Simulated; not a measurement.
# Geometry relaxation, with input and output: C₉O (part 1 of 2)

The run: geometry relaxation of C₉O (slab, 10 atoms in the cell). Method and program: DFT PBE+D3(BJ), scalar-relativistic, plane waves, PAW, no spin polarisation.

The input holds or restrains some coordinates. Forces given for the steps count only the free coordinates. Figures and captions count atoms from 1; the log counts them from 0 in places.

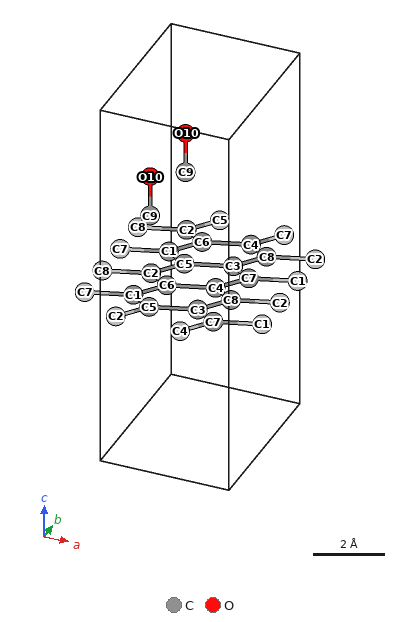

Fig. 1: The input geometry (ball-and-stick view of the 1 × 2 repeat of the cell, with the vacuum cut short, seen slightly off an axis; neighbours outside the cell are drawn fainter; atoms are numbered from 1 in the order of the input). An atom can appear more than once, as a periodic image. Near neighbours in the periodic cell (some may lie outside the picture): C has 3 C at 1.42 Å; C has 1 O at 1.15 Å; O has 1 C at 1.15 Å.

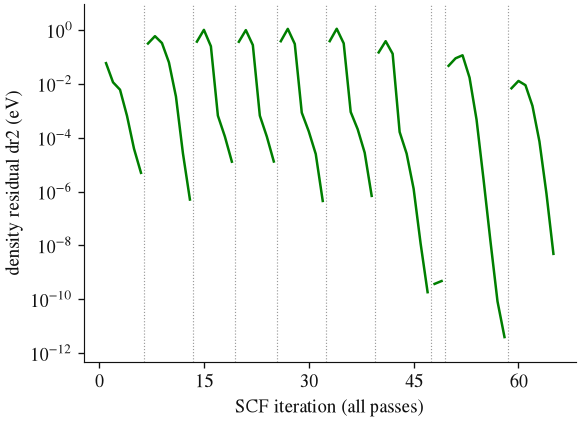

Fig. 2: Convergence of the self-consistent field: density residual dr2 against the SCF iteration. The dotted lines part the SCF passes of the relaxation: geometry steps, rejected trials and re-solves on a re-selected basis. The 10 passes take 2 to 9 iterations each, 65 in all.

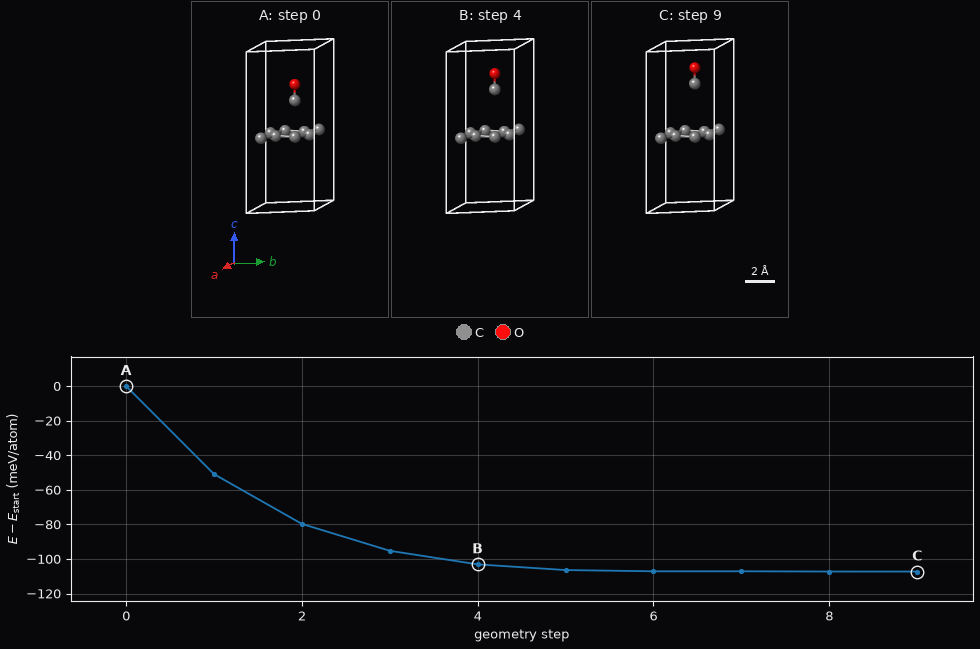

Fig. 3: Frames of the restrained relaxation (ball-and-stick view of the cell of the calculation, with the vacuum cut short, seen slightly off an axis) above the curves, on which the letters mark them (the first geometry is step 0 here and step 1 in the log).

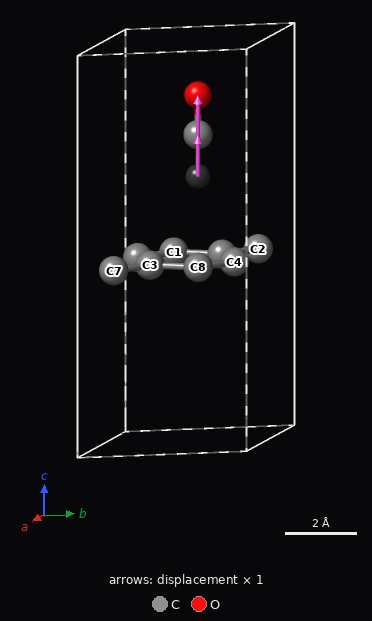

Fig. 4: Start (faint) and end (solid) with the displacements as pink arrows, at true length (ball-and-stick view of the cell of the calculation, with the vacuum cut short, seen slightly off an axis). After 9 geometry steps the energy has fallen by 107 meV per atom. The largest force component goes from 4.2 to 0.0011 eV/Å. The atom that moves furthest is C9 (1.20 Å). By element the largest moves are C 1.20 Å, O 1.18 Å. The lattice vectors keep their values. Distances before and after: C9–O10 1.150 → 1.136 Å. (Atoms are counted from 1 in the order of the input.)

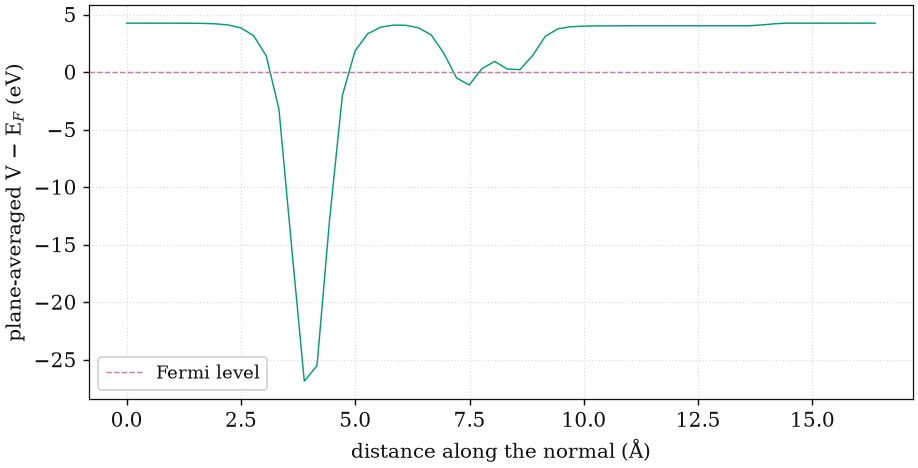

Fig. 5: Plane average of the electrostatic potential energy of an electron across the cell, from the Fermi level. The vacuum level lies 4.02 eV above the Fermi level on the upper side and 4.25 eV on the lower.

These pictures come from the run below.

### Input file
```yaml
crystal:
  lattice:
    - [4.9314379218, -1.0e-10, 0.0]
    - [-2.4657189609, 4.2707505175, 0.0]
    - [0.0, 0.0, 16.65]
  atoms:
    - { symbol: C, position: [0.1666666667, 0.3333333333, 0.2402402402] }
    - { symbol: C, position: [0.1666666667, 0.8333333333, 0.2402402402] }
    - { symbol: C, position: [0.6666666667, 0.3333333333, 0.2402402402] }
    - { symbol: C, position: [0.6666666667, 0.8333333333, 0.2402402402] }
    - { symbol: C, position: [0.3333333333, 0.1666666667, 0.2402402402] }
    - { symbol: C, position: [0.3333333333, 0.6666666667, 0.2402402402] }
    - { symbol: C, position: [0.8333333333, 0.1666666667, 0.2402402402] }
    - { symbol: C, position: [0.8333333333, 0.6666666667, 0.2402402402] }
    - { symbol: C, position: [0.25, 0.5, 0.3723723724] }
    - { symbol: O, position: [0.25, 0.5, 0.4414414414] }
basis:
  ecutwfc: 420
kpoints:
  mp_grid: { grid: [6, 6, 1] }
hamiltonian:
  xc: pbe
  dispersion: d3bj
scf:
  occupations: { method: gaussian, width: 0.1 }
output:
  forces: true
  eigenvalues: true
relax:
  adjacent_minimum: "off"
  f_tol: 0.025
  max_steps: 16
  constraints: [{ sites: [0, 1, 2, 3, 4, 5, 6, 7] }, { sites: [8, 9], fix: xy }]
efield:
  axis: 3
  dipole_correction: true
  ramp_width: 0.04
```

Launched with:
```bash
dft run input.yaml --threads 1 --pin off --max-ram 3072MiB --backend cpu --events-out ev --progress --plain --runs-dir out
```

### Log
```
Engine: dft, x86_64-unknown-linux-gnu
Pseudopotentials: kind: paw
Pseudopotential: C, paw, valence charge 4, recommended cutoff 420 eV (normal), C.paw
Pseudopotential: O, paw, valence charge 6, recommended cutoff 420 eV (normal), O.paw
Functional definition: PBE
  parameter kappa = 0.804
  parameter beta = 0.06672455060314922
  exchange = pbe_x(kappa = kappa, mu = beta*pi^2/3)
  correlation = pbe_c(beta = beta)
Crystal: 10 atoms, lattice volume = 350.665 Å³
Basis set: ecut = 420 eV, 6877 PW (Γ), exchange–correlation on 72×72×240 points (8 copies of the dense FFT grid, shifted against one another)
Bands: 31, of which v1, the nominal top of the filled ones, is band 21 counted from 1 (20 counted from 0)
Symmetry: 4 space group operations
Space group: Cmm2 (ITA 35), of the structure as read, at distance tolerance 7.1e-5 Å
k-points: 13 of 36
Non-local potential: C, projectors of the file, l = 0: 2, l = 1: 2, l = 2: 1
Non-local potential: O, projectors of the file, l = 0: 2, l = 1: 2, l = 2: 1
PAW form: soft (Blöchl's): semilocal exchange-correlation on the pseudo side does not see the compensation charge
PAW one-centre angular grid: C, 110 points (default); XC on 64 Gauss nodes
PAW one-centre angular grid: O, 110 points (default); XC on 64 Gauss nodes
Initial density: superposition of atomic densities (neutral atoms: chi_scale 0, normalization atom), corrected by the library's trained network
Initial wavefunctions: pseudopotential atomic-orbital guess
Functional: x = pbe(κ = 0.804, μ = 0.2195149727645171), c = pbe(β = 0.06672455060314922)
SCF iter   1: F=—  HF=-2823.888848 eV  |F-HF|=—  |Δ(HF+E_count)|=         —  Δρ=3.56e-3  dr2=5.91e-2  ethr=1.77e-3  p=-0.139 e·Å  D=-7.17e-2 V/Å  ΔV_dip=1.19 eV  dr2_dipole=3.45e-3  V_vac-E_F(+/−)=5.41/4.22 eV  ⟨swp⟩=9.2  Hψ=2270  notcnv=0  defer=12
efield: sawtooth ramp at fractional position 0.8208 (placed from the atoms, in the widest stretch of the axis that holds none; the zero of the levels goes with the place), width 0.0400; the density the first Hamiltonian is built on has a dipole p = -0.139 e·Å; the dipole correction subtracts the counter field D = -7.17e-2 V/Å, which shifts the + side's vacuum level by +1.19 eV against the − side's; the planar-averaged density in the ramp window peaks in size at 4.6e-5 e/Å³
preconditioner: auto → Resta (q_TF=auto, 1.916 Å⁻¹)  ε∞=1.9  [insulator: Δε(μ)=0.358 eV  Ē_g=13.261 eV  σ=0.100 eV  W_gap=0.99  n_scr=52 (ndim 8)  ℏωp=12.5 eV  f_vac=0.679  D(μ)=0.05/eV (n_scr^D=0)  ε∞_Penn≈1.9  vacuum switching on, ρ_ref=1.3e-2 e/Å³]
SCF iter   2: F=—  HF=-2823.878717 eV  |F-HF|=—  |Δ(HF+E_count)|=   1.01e-2  Δρ=1.97e-3  dr2=1.15e-2  ethr=1.41e-4  p=-0.091 e·Å  D=-4.71e-2 V/Å  ΔV_dip=0.78 eV  dr2_dipole=7.17e-4  V_vac-E_F(+/−)=5.11/4.33 eV  ⟨swp⟩=2.2  Hψ=757  notcnv=0  defer=52
SCF iter   3: F=—  HF=-2823.879460 eV  |F-HF|=—  |Δ(HF+E_count)|=   7.44e-4  Δρ=1.25e-3  dr2=6.10e-3  ethr=2.73e-5  p=-0.064 e·Å  D=-3.29e-2 V/Å  ΔV_dip=0.55 eV  dr2_dipole=3.64e-5  V_vac-E_F(+/−)=4.91/4.36 eV  ⟨swp⟩=2.0  Hψ=660  notcnv=0  defer=52
SCF iter   4: F=—  HF=-2823.879355 eV  |F-HF|=—  |Δ(HF+E_count)|=   1.06e-4  Δρ=5.11e-4  dr2=6.51e-4  ethr=1.45e-5  p=-0.060 e·Å  D=-3.10e-2 V/Å  ΔV_dip=0.52 eV  dr2_dipole=4.67e-5  V_vac-E_F(+/−)=4.89/4.38 eV  ⟨swp⟩=2.0  Hψ=667  notcnv=0  defer=52
SCF iter   5: F=—  HF=-2823.879510 eV  |F-HF|=—  |Δ(HF+E_count)|=   1.56e-4  Δρ=1.29e-4  dr2=3.93e-5  ethr=1.55e-6  p=-0.055 e·Å  D=-2.82e-2 V/Å  ΔV_dip=0.47 eV  dr2_dipole=2.18e-7  V_vac-E_F(+/−)=4.86/4.39 eV  ⟨swp⟩=2.0  Hψ=807  notcnv=0  defer=54
SCF iter   6: F=-2823.879556 eV  HF=-2823.879558 eV  |F-HF|=1.61e-6  |Δ(HF+E_count)|=   4.79e-5  Δρ=3.50e-5  dr2=4.97e-6  ethr=3.72e-8  p=-0.053 e·Å  D=-2.75e-2 V/Å  ΔV_dip=0.46 eV  dr2_dipole=2.23e-7  V_vac-E_F(+/−)=4.85/4.40 eV  ⟨swp⟩=17.6  Hψ=2653  notcnv=0
SCF 1 converged in 6 iterations: F = -2823.879556 eV  dr2 = 4.97e-6
  greatest PAW one-centre occupation: 0.894 electrons in one spin orbital (limit 2), on the O atom at site 9 (counted from 0), in its partial waves of l = 0
relax step   1: F+E_penalty+E_count = -2823.87955633 eV  Δ(F+E_penalty+E_count) = +0.000e0 eV  max|allowed force component| = 4.233e0 eV/Å  Δτ_max = 0.0000 Å  (6 SCF iters, dr2 threshold 1.56e-5 eV, accepted)
Initial density: handed on by an earlier stage of this run
Initial wavefunctions: those handed on with the density
iter 1 solved again at ethr=7.42e-4 eV; its pass at ethr=3.10e-3 eV (dr2=3.12e-1 eV) is discarded
SCF iter   1: F=—  HF=-2824.422126 eV  |F-HF|=—  |Δ(HF+E_count)|=         —  Δρ=1.87e-2  dr2=3.17e-1  ethr=7.42e-4  p=-0.053 e·Å  D=-2.75e-2 V/Å  ΔV_dip=0.46 eV  dr2_dipole=4.65e-6  V_vac-E_F(+/−)=4.85/4.39 eV  ⟨swp⟩=1.2  Hψ=1808  notcnv=0  defer=40
efield: sawtooth ramp at fractional position 0.8208 (handed on by an earlier solve), width 0.0400; the density the first Hamiltonian is built on has a dipole p = -0.053 e·Å; the dipole correction subtracts the counter field D = -2.75e-2 V/Å, which shifts the + side's vacuum level by +0.46 eV against the − side's; the planar-averaged density in the ramp window peaks in size at 6.1e-7 e/Å³
preconditioner: auto → LDOS  [insulator: Δε(μ)=0.182 eV  Ē_g=13.211 eV  σ=0.100 eV  W_gap=0.80  n_scr=52 (ndim 8)  ℏωp=12.5 eV  f_vac=0.676  D(μ)=0.55/eV (n_scr^D=2)  ε∞_Penn≈1.9  β→1.0]
SCF iter   2: F=—  HF=-2824.508777 eV  |F-HF|=—  |Δ(HF+E_count)|=   8.67e-2  Δρ=1.33e-2  dr2=5.95e-1  ethr=7.42e-4  p=-0.053 e·Å  D=-2.72e-2 V/Å  ΔV_dip=0.45 eV  dr2_dipole=1.13e-2  V_vac-E_F(+/−)=4.81/4.36 eV  ⟨swp⟩=2.0  Hψ=691  notcnv=0  defer=40
SCF iter   3: F=—  HF=-2824.459718 eV  |F-HF|=—  |Δ(HF+E_count)|=   4.91e-2  Δρ=9.42e-3  dr2=3.30e-1  ethr=7.42e-4  p=0.014 e·Å  D=7.29e-3 V/Å  ΔV_dip=-0.12 eV  dr2_dipole=9.94e-3  V_vac-E_F(+/−)=4.23/4.35 eV  ⟨swp⟩=2.9  Hψ=890  notcnv=0  defer=48
SCF iter   4: F=—  HF=-2824.402177 eV  |F-HF|=—  |Δ(HF+E_count)|=   5.75e-2  Δρ=4.17e-3  dr2=6.27e-2  ethr=7.42e-4  p=-0.013 e·Å  D=-6.67e-3 V/Å  ΔV_dip=0.11 eV  dr2_dipole=1.50e-3  V_vac-E_F(+/−)=4.46/4.35 eV  ⟨swp⟩=2.0  Hψ=611  notcnv=0  defer=44
SCF iter   5: F=—  HF=-2824.389217 eV  |F-HF|=—  |Δ(HF+E_count)|=   1.30e-2  Δρ=9.30e-4  dr2=3.40e-3  ethr=1.49e-4  p=-0.023 e·Å  D=-1.17e-2 V/Å  ΔV_dip=0.19 eV  dr2_dipole=1.27e-4  V_vac-E_F(+/−)=4.55/4.35 eV  ⟨swp⟩=2.0  Hψ=648  notcnv=0  defer=44
SCF iter   6: F=—  HF=-2824.388512 eV  |F-HF|=—  |Δ(HF+E_count)|=   7.05e-4  Δρ=9.06e-5  dr2=2.64e-5  ethr=8.09e-6  p=-0.027 e·Å  D=-1.40e-2 V/Å  ΔV_dip=0.23 eV  dr2_dipole=8.93e-7  V_vac-E_F(+/−)=4.58/4.35 eV  ⟨swp⟩=2.0  Hψ=703  notcnv=0  defer=44
SCF iter   7: F=-2824.388506 eV  HF=-2824.388506 eV  |F-HF|=2.68e-7  |Δ(HF+E_count)|=   5.80e-6  Δρ=1.66e-5  dr2=5.06e-7  ethr=6.30e-8  p=-0.027 e·Å  D=-1.41e-2 V/Å  ΔV_dip=0.24 eV  dr2_dipole=5.99e-8  V_vac-E_F(+/−)=4.59/4.35 eV  ⟨swp⟩=14.7  Hψ=2175  notcnv=0
SCF 2 converged in 7 iterations: F = -2824.388506 eV  dr2 = 5.06e-7
[... from here on the iterations of each SCF are left out, up to the last one ...]
relax step   2: F+E_penalty+E_count = -2824.38850598 eV  Δ(F+E_penalty+E_count) = -5.089e-1 eV  max|allowed force component| = 1.160e0 eV/Å  Δτ_max = 0.1971 Å  (7 SCF iters, dr2 threshold 1.00e-4 eV, accepted)
efield: sawtooth ramp at fractional position 0.8208 (handed on by an earlier solve), width 0.0400; the density the first Hamiltonian is built on has a dipole p = -0.027 e·Å; the dipole correction subtracts the counter field D = -1.41e-2 V/Å, which shifts the + side's vacuum level by +0.24 eV against the − side's; the planar-averaged density in the ramp window peaks in size at 8.3e-7 e/Å³
preconditioner: auto → LDOS  [metal: Δε(μ)=0.095 eV  Ē_g=13.126 eV  σ=0.100 eV  W_gap=0.50  n_scr=52 (ndim 8)  ℏωp=12.5 eV  f_vac=0.672  D(μ)=1.00/eV (n_scr^D=2)  β→1.0]
SCF 3 converged in 6 iterations: F = -2824.676471 eV  dr2 = 1.29e-5
relax step   3: F+E_penalty+E_count = -2824.67647134 eV  Δ(F+E_penalty+E_count) = -2.880e-1 eV  max|allowed force component| = 5.546e-1 eV/Å  Δτ_max = 0.1950 Å  (6 SCF iters, dr2 threshold 8.41e-5 eV, accepted)
efield: sawtooth ramp at fractional position 0.8208 (handed on by an earlier solve), width 0.0400; the density the first Hamiltonian is built on has a dipole p = -0.013 e·Å; the dipole correction subtracts the counter field D = -6.46e-3 V/Å, which shifts the + side's vacuum level by +0.11 eV against the − side's; the planar-averaged density in the ramp window peaks in size at 7.5e-7 e/Å³
preconditioner: auto → LDOS  [metal: Δε(μ)=0.050 eV  Ē_g=13.067 eV  σ=0.100 eV  W_gap=0.28  n_scr=52 (ndim 8)  ℏωp=12.5 eV  f_vac=0.667  D(μ)=1.18/eV (n_scr^D=4)  β→1.0]
SCF 4 converged in 6 iterations: F = -2824.832001 eV  dr2 = 1.31e-5
relax step   4: F+E_penalty+E_count = -2824.83200135 eV  Δ(F+E_penalty+E_count) = -1.555e-1 eV  max|allowed force component| = 3.156e-1 eV/Å  Δτ_max = 0.1950 Å  (6 SCF iters, dr2 threshold 2.31e-5 eV, accepted)
efield: sawtooth ramp at fractional position 0.8208 (handed on by an earlier solve), width 0.0400; the density the first Hamiltonian is built on has a dipole p = 0.001 e·Å; the dipole correction subtracts the counter field D = 6.12e-4 V/Å, which shifts the + side's vacuum level by -0.01 eV against the − side's; the planar-averaged density in the ramp window peaks in size at 8.2e-7 e/Å³
preconditioner: auto → LDOS  [metal: Δε(μ)=0.026 eV  Ē_g=13.016 eV  σ=0.100 eV  W_gap=0.15  n_scr=52 (ndim 8)  ℏωp=12.5 eV  f_vac=0.663  D(μ)=1.23/eV (n_scr^D=4)  β→1.0]
SCF 5 converged in 7 iterations: F = -2824.910640 eV  dr2 = 4.49e-7
relax step   5: F+E_penalty+E_count = -2824.91063983 eV  Δ(F+E_penalty+E_count) = -7.864e-2 eV  max|allowed force component| = 1.387e-1 eV/Å  Δτ_max = 0.2000 Å  (7 SCF iters, dr2 threshold 2.28e-5 eV, accepted)
efield: sawtooth ramp at fractional position 0.8208 (handed on by an earlier solve), width 0.0400; the density the first Hamiltonian is built on has a dipole p = 0.013 e·Å; the dipole correction subtracts the counter field D = 6.50e-3 V/Å, which shifts the + side's vacuum level by -0.11 eV against the − side's; the planar-averaged density in the ramp window peaks in size at 1.0e-6 e/Å³
preconditioner: auto → LDOS  [metal: Δε(μ)=0.014 eV  Ē_g=12.976 eV  σ=0.100 eV  W_gap=0.08  n_scr=52 (ndim 8)  ℏωp=12.5 eV  f_vac=0.658  D(μ)=1.25/eV (n_scr^D=4)  β→1.0]
SCF 6 converged in 7 iterations: F = -2824.943428 eV  dr2 = 6.92e-7
relax step   6: F+E_penalty+E_count = -2824.94342794 eV  Δ(F+E_penalty+E_count) = -3.279e-2 eV  max|allowed force component| = 1.620e-1 eV/Å  Δτ_max = 0.2000 Å  (7 SCF iters, dr2 threshold 3.71e-6 eV, accepted)
efield: sawtooth ramp at fractional position 0.8208 (handed on by an earlier solve), width 0.0400; the density the first Hamiltonian is built on has a dipole p = 0.021 e·Å; the dipole correction subtracts the counter field D = 1.10e-2 V/Å, which shifts the + side's vacuum level by -0.18 eV against the − side's; the planar-averaged density in the ramp window peaks in size at 5.3e-7 e/Å³
preconditioner: auto → LDOS  [metal: Δε(μ)=0.009 eV  Ē_g=12.934 eV  σ=0.100 eV  W_gap=0.05  n_scr=52 (ndim 8)  ℏωp=12.5 eV  f_vac=0.656  D(μ)=1.25/eV (n_scr^D=4)  β→1.0]
SCF 7 converged in 8 iterations: F = -2824.950564 eV  dr2 = 1.83e-10
```

Cost: the PBE+D3(BJ) relaxation behind this (10 atoms in its input) took 5 min on one thread of AMD EPYC 7571, with a peak memory of 0.59 GiB. The host was shared with other jobs. The program was a development build.
